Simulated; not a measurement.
# Changing one interface of ZrN/WS2/TaN, part 7 of 8

Aim: how does a layer inserted at one face change the conductance of ZrN/WS2/TaN? The lower electrode is ZrN rock salt(111), the upper one TaN rock salt(111); the barrier is WS2 3R layers (two layers in the relaxed core). In the first transport cell, after relaxation, the nearest pair of electrode and barrier is N–S at 3.37 Å, at a slant, too long for a bond, at the lower face and Ta–S at 2.66 Å, at a slant, at the upper one. A gap without bonds adds to the barrier. Added layers are forced onto the same net, whatever their own spacing. All share a net of side 3.253 Å, which strains the lower electrode by +0.0 %, the upper one by +4.1 % and the barrier by +2.6 %, against typed lattice constants near PBE's. The first steps treat the bulk electrodes alone.

PBE+D3(BJ) DFT, plane waves, PAW files (the session's first sound run).

So far, transmission at the Fermi level (a spin, zone mean): step 5 (the open system: T(E), inserted clean, atomic planes in the barrier 6) 0.0147; step 6 (conductance, inserted clean, atomic planes in the barrier 6) 0.00393; step 8 (the open system: T(E), inserted 2 monolayer of Ta at the left face, gap between …) 0.0525; step 9 (conductance, inserted 2 monolayer of Ta at the left face, gap between the …) 0.0611. Also channels of the lower lead: step 5 1.38; step 6 1.37.

**10. Relaxation, 15 atoms, inserted 1 monolayer of Hf at the left face**

This step: PBE+D3(BJ) DFT, plane waves, PAW files.

System of this step: ZrN/1 monolayer of Hf/WS2/TaN. The cell holds 15 atoms: 2 Zr, 4 N, 1 Hf, 4 S, 2 W and 2 Ta. Its edges and angles: a = 3.253 Å, b = 3.253 Å, c = 40.474 Å, α = 90.0°, β = 90.0°, γ = 120.0°. Vacuum lies along c.

The new interface needs a relaxation of its own, since bond lengths at the faces set the dipole and the overlap. A short slab in vacuum serves: only the barrier and the layers next to it are taken over, and later cells can add or drop layers in the barrier's middle. The dipole correction removes the field that unlike faces would set up across the vacuum. Dispersion is added because the sheets are held by van der Waals forces.

Contents of input.yaml:

```yaml
crystal:
  lattice:
    - [3.253, 0.0, 0.0]
    - [-1.6265, 2.8171806385, 0.0]
    - [0.0, 0.0, 40.4737288689]
  atoms:
    - { symbol: Zr, position: [0.33333333, 0.66666667, 0.1976590797] }
    - { symbol: "N", position: [0.66666667, 0.33333333, 0.2304659746] }
    - { symbol: Zr, position: [0.0, 0.0, 0.2632728695] }
    - { symbol: "N", position: [0.33333333, 0.66666667, 0.2960797645] }
    - { symbol: Hf, position: [0.66666667, 0.33333333, 0.337221557] }
    - { symbol: S, position: [0.0, 0.0, 0.4088729733] }
    - { symbol: W, position: [0.66666667, 0.33333333, 0.4476635677] }
    - { symbol: S, position: [0.0, 0.0, 0.4864541621] }
    - { symbol: S, position: [0.66666667, 0.33333333, 0.5612351806] }
    - { symbol: W, position: [0.33333333, 0.66666667, 0.600025775] }
    - { symbol: S, position: [0.66666667, 0.33333333, 0.6388163694] }
    - { symbol: Ta, position: [0.0, 0.0, 0.7104677858] }
    - { symbol: "N", position: [0.33333333, 0.66666667, 0.741092164] }
    - { symbol: Ta, position: [0.66666667, 0.33333333, 0.7717165421] }
    - { symbol: "N", position: [0.0, 0.0, 0.8023409203] }
kpoints:
  mp_grid: { grid: [8, 8, 1] }
scf:
  occupations: { method: fermi_dirac, width: 0.1 }
  max_iter: 150
hamiltonian:
  xc: pbe
  dispersion: d3bj
efield:
  axis: 3
  dipole_correction: true
relax:
  f_tol: 0.04
  max_steps: 60
output:
  forces: true
```

Started as:

```bash
$ dft run input.yaml --threads 4 --pin off --max-ram 10240MiB --backend cpu --events-out ev --progress --plain --runs-dir out
```

Numbers of over 12 decimals in the logs are rounded to 6 here.

The program printed:

```text
[...]
Crystal: 15 atoms, lattice volume = 370.913 Å³
Basis set: ecut = 420 eV, 7383 PW (Γ), exchange–correlation on 48×48×576 points (8 copies of the dense FFT grid, shifted against one another)
Bands: 89, of which v1, the nominal top of the filled ones, is band 74 counted from 1 (73 counted from 0)
Symmetry: 6 space group operations
[...]
- { symbol: W, position: [0.333333, 0.666667, 0.589882] }
    - { symbol: S, position: [0.666667, 0.333333, 0.633578] }
    - { symbol: Ta, position: [-4.261179331542606e-17, -3.341317880122518e-17, 0.680105] }
    - { symbol: N, position: [0.333333, 0.666667, 0.708257] }
    - { symbol: Ta, position: [0.666667, 0.333333, 0.741125] }
    - { symbol: N, position: [-4.529618478790973e-17, -3.878196174619344e-17, 0.761881] }
[key lines of the parts left out:]
SCF converged after 9 iterations
Free energy (F): -69885.244460 eV
Fermi energy:    7.397217 eV
Dipole field:    D = -0.037142 V/Å  (p = -0.076133 e·Å, saw-weighted, corrected)
Work function:   Φ+ = 5.8681 eV   Φ− = 4.3648 eV
```

The job ended after 97 s (4 threads of Arm Neoverse V2, shared host; peak memory 1.2 GiB).

Relaxation path:

```
step  energy less that of the first step (eV)  largest force component (eV/Å)
   1                                   0.0000                          4.5378
   2                                  -1.2137                          1.3418
   3                                  -1.4965                          0.4061
   4                                  -1.8063                          0.7550
   5                                  -2.2042                          0.9308
   6                                  -2.4130                          1.1773
   7                                  -2.8190                          0.5345
   8                                  -2.8698                          0.6828
   9                                  -2.9612                          0.2686
  10                                  -3.0079                          0.1667
  11                                  -3.0599                          0.1280
  12                                  -3.0918                          0.0667
  13                                  -3.0933                          0.0558
  14                                  -3.0951                          0.0341
```

The run keeps the 6 symmetry operations that it works with, so distortions that break them were not tested.

The atoms that moved most (Å):

```
atom     dx     dy      dz  length
 N15  0.000  0.000  -1.638   1.638
 Zr1  0.000  0.000   1.489   1.489
  N2  0.000  0.000   1.438   1.438
 Zr3  0.000  0.000   1.385   1.385
  N4  0.000  0.000   1.382   1.382
 N13  0.000  0.000  -1.329   1.329
Ta14  0.000  0.000  -1.238   1.238
Ta12  0.000  0.000  -1.229   1.229
```

The largest force component on a free atom ends at 0.034 eV/Å. At one or more of this run's solves the program warned of density in the dipole ramp over its bound, where dipole, forces and levels can be off.

**11. T(E) of the junction, inserted 1 monolayer of Hf at the left face, gap between the electrodes 14.16 Å**

This step: PBE DFT, plane waves, PAW files; ballistic transmission by layer matching between semi-infinite leads.

System of this step: ZrN/1 monolayer of Hf/WS2/TaN. The cell holds 37 atoms: 15 N, 7 Zr, 1 Hf, 4 S, 2 W and 8 Ta. Its edges and angles: a = 3.253 Å, b = 3.253 Å, c = 63.096 Å, α = 90.0°, β = 90.0°, γ = 120.0°. Regions: left electrode, 15 atoms (8 N and 7 Zr); barrier, 7 atoms (1 Hf, 4 S and 2 W); right electrode, 15 atoms (8 Ta and 7 N). Vacuum lies along c.

A wide window again for the changed junction, to set beside the clean one.

Contents of input.yaml:

```yaml
crystal:
  lattice:
    - [3.253, 0.0, 0.0]
    - [-1.6265, 2.8171806385, 0.0]
    - [0.0, 0.0, 63.0959069204]
  atoms:
    - { symbol: "N", position: [0.66666667, 0.33333333, 0.1109422202] }
    - { symbol: Zr, position: [0.0, 0.0, 0.131641596] }
    - { symbol: "N", position: [0.33333333, 0.66666667, 0.1523409718] }
    - { symbol: Zr, position: [0.66666667, 0.33333333, 0.1730403477] }
    - { symbol: "N", position: [0.0, 0.0, 0.1937397235] }
    - { symbol: Zr, position: [0.33333333, 0.66666667, 0.2144390993] }
    - { symbol: "N", position: [0.66666667, 0.33333333, 0.2351384751] }
    - { symbol: Zr, position: [0.0, 0.0, 0.2558378509] }
    - { symbol: "N", position: [0.33333333, 0.66666667, 0.2765372268] }
    - { symbol: Zr, position: [0.66666667, 0.33333333, 0.2972366026] }
    - { symbol: "N", position: [0.0, 0.0, 0.3179359784] }
    - { symbol: Zr, position: [0.33333333, 0.66666667, 0.3386353542] }
    - { symbol: "N", position: [0.66666667, 0.33333333, 0.35933473] }
    - { symbol: Zr, position: [0.0, 0.0, 0.3800341059] }
    - { symbol: "N", position: [0.33333333, 0.66666667, 0.4010353606] }
    - { symbol: Hf, position: [0.66666667, 0.33333333, 0.4217893911] }
    - { symbol: S, position: [0.0, 0.0, 0.4492146572] }
    - { symbol: W, position: [0.66666667, 0.33333333, 0.4753045645] }
    - { symbol: S, position: [0.0, 0.0, 0.4992597598] }
    - { symbol: S, position: [0.66666667, 0.33333333, 0.5439910433] }
    - { symbol: W, position: [0.33333333, 0.66666667, 0.5675911334] }
    - { symbol: S, position: [0.66666667, 0.33333333, 0.595620752] }
    - { symbol: Ta, position: [0.0, 0.0, 0.6254663732] }
    - { symbol: "N", position: [0.33333333, 0.66666667, 0.6435248485] }
    - { symbol: Ta, position: [0.66666667, 0.33333333, 0.6624119971] }
    - { symbol: "N", position: [0.0, 0.0, 0.6812991457] }
    - { symbol: Ta, position: [0.33333333, 0.66666667, 0.7001862942] }
    - { symbol: "N", position: [0.66666667, 0.33333333, 0.7190734428] }
    - { symbol: Ta, position: [0.0, 0.0, 0.7379605913] }
    - { symbol: "N", position: [0.33333333, 0.66666667, 0.7568477399] }
    - { symbol: Ta, position: [0.66666667, 0.33333333, 0.7757348884] }
    - { symbol: "N", position: [0.0, 0.0, 0.794622037] }
    - { symbol: Ta, position: [0.33333333, 0.66666667, 0.8135091856] }
    - { symbol: "N", position: [0.66666667, 0.33333333, 0.8323963341] }
    - { symbol: Ta, position: [0.0, 0.0, 0.8512834827] }
    - { symbol: "N", position: [0.33333333, 0.66666667, 0.8701706312] }
    - { symbol: Ta, position: [0.66666667, 0.33333333, 0.8890577798] }
kpoints:
  mp_grid: { grid: [12, 12, 1] }
scf:
  occupations: { method: fermi_dirac, width: 0.1 }
  max_iter: 150
hamiltonian:
  xc: pbe
output:
  transmission:
    kmesh: [12, 12]
    e_range: [-3, 3]
    de: 0.1
    leads: [[6, 8], [29, 31]]
  dos: { projected: true, e_range: [-6, 5], de: 0.05 }
  write_potential: true
  write_density: true
  volumetric_format: npy
```

The program printed:

```text
[...]
Crystal: 37 atoms, lattice volume = 578.229 Å³
Basis set: ecut = 420 eV, 11539 PW (Γ)
Bands: 208, of which v1, the nominal top of the filled ones, is band 171 counted from 1 (170 counted from 0)
Symmetry: 6 space group operations
[...]
k-points: 19 of 144 (time reversal used)
[...]
--- Transmission ---
  basis      : 85 plane waves across, 67 finite elements along
  points     : 19, standing for a mesh of 12 x 12
[...]
channels       : 1.375000e0 a spin
[...]
slowest decay  : 0.2926 /Å at (0.3333, 0.3333)
[...]
channels       : 2.083333e0 a spin
[...]
junction   : crystal 0 to crystal 1, 16.00 to 46.48 Å
    transmission   : 8.675952e-2 a spin
[...]
[key lines of the parts left out:]
SCF converged after 11 iterations
Free energy (F): -154640.856393 eV
Fermi energy:    13.291127 eV
```

It took 4 min on 4 threads; peak memory 4.3 GiB; 15 min of CPU time.

One spin. The transmission, zone mean by energy, zero at the Fermi level:

| energy (eV) | transmission, zone mean |
| --- | --- |
| -3.00 | 1.3e-4 |
| -2.60 | 0.00536 |
| -2.30 | 0.0127 |
| -1.90 | 0.0110 |
| -1.60 | 0.00426 |
| -1.20 | 0.00136 |
| -0.90 | 0.00227 |
| -0.50 | 0.0444 |
| -0.20 | 0.0688 |
| -0.10 | 0.134 |
| 0.00 | 0.0868 |
| 0.20 | 0.0476 |
| 0.50 | 0.0555 |
| 0.90 | 0.0357 |
| 1.20 | 0.0761 |
| 1.60 | 0.142 |
| 1.90 | 0.279 |
| 2.20 | 0.522 |
| 2.30 | 0.443 |
| 2.60 | 0.426 |
| 3.00 | 0.160 |

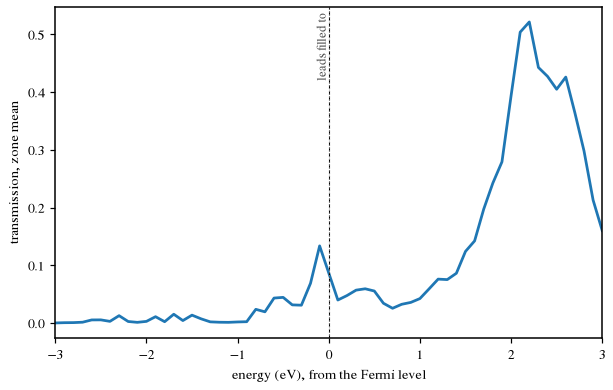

Transmission, zone mean, plotted against energy.

At the Fermi level the transmission is 0.087, as a zone mean for one spin on this coarse mesh. In the worse lead the potential repeats within 55 meV, which the program flags as too much for a lead, so G carries that doubt.

**12. Conductance, inserted 1 monolayer of Hf at the left face, gap between the electrodes 14.16 Å**

The conductance of the changed junction, on the mesh and energies of the first conductance run.

input.yaml: that of step 11 with these lines changed.

```diff
@@ -52,9 +52,5 @@
   transmission:
-    kmesh: [12, 12]
-    e_range: [-3, 3]
-    de: 0.1
+    kmesh: [30, 30]
+    e_range: [-0.26, 0.27]
+    de: 0.0375
     leads: [[6, 8], [29, 31]]
-  dos: { projected: true, e_range: [-6, 5], de: 0.05 }
-  write_potential: true
-  write_density: true
-  volumetric_format: npy
```

The program printed:

```text
[...]
Crystal: 37 atoms, lattice volume = 578.229 Å³
Basis set: ecut = 420 eV, 11539 PW (Γ)
Bands: 208, of which v1, the nominal top of the filled ones, is band 171 counted from 1 (170 counted from 0)
Symmetry: 6 space group operations
[...]
k-points: 19 of 144 (time reversal used)
[...]
filled         : 17.3 meV under the level at which it is neutral
    channels       : 1.373333e0 a spin
[...]
slowest decay  : 0.2919 /Å at (0.3333, 0.3333)
[...]
filled         : 3.3 meV over the level at which it is neutral
    channels       : 1.840000e0 a spin
[...]
junction   : crystal 0 to crystal 1, 16.00 to 46.48 Å
    transmission   : 9.149483e-2 a spin
[...]
resistance     : 1.2860e-2 Ω µm² beyond half of each lead's own
[key lines of the parts left out:]
SCF converged after 11 iterations
Free energy (F): -154640.856393 eV
Fermi energy:    13.291127 eV
```

It took 5.1 min on 4 threads; peak memory 3.7 GiB.

G = 7.3e13 S/m² (1/G = 0.0136 Ω µm²), 15 times the clean junction. The largest error estimate is 73 %, from the leads' potential steps. In the worse lead the potential repeats within 55 meV, which the program flags as too much for a lead, so G carries that doubt.

**13. The runs side by side**

This step: Conductance with and without an inserted layer.

No new run: the results side by side.

Ladder, by row:

```csv
level,run,G (S/m²),resistance beyond half of each lead's own (Ω µm²),core seconds
clean,converged,4.95e12,0.2014,936
2 monolayer of Ta at the left face,converged,4.73e13,0.02039,1019
1 monolayer of Hf at the left face,converged,7.35e13,0.01286,1125
```

(Continued in part 8 of 8.)

[Logs are printed without paths, hosts, clocks, repeated set-up lines and the standing remarks that a program may print on its own settings, such as how far it seeks lower states.]

[Hosts, paths, dates, database ids (printed as entryN), source tags and the programs' standing remarks are cut or masked in the printed files.]
